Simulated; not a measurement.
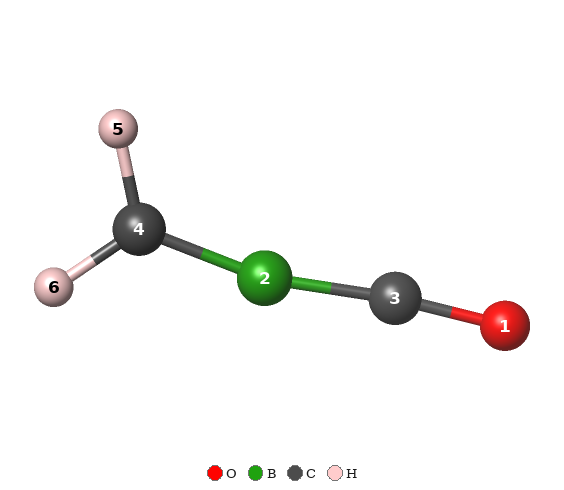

The species has charge −1 and is a spin singlet. Computed geometry: PBE0-D4/def2-TZVPD optimisation. No frequency run is at hand to confirm it as a minimum.

Give these bond angles: C3–B2–C4, O1–C3–B2, B2–C4–H5, B2–C4–H6, H5–C4–H6.

```
   angle  degrees
C3–B2–C4    167.4
O1–C3–B2    174.7
B2–C4–H5    123.5
B2–C4–H6    124.1
H5–C4–H6    112.3
```

Timing: the PBE0-D4/def2-TZVPD run behind this (6 atoms in its input) took 43 s (wall time) on 2 threads of Arm Neoverse V2. The host was shared with other jobs. The program was a development build.
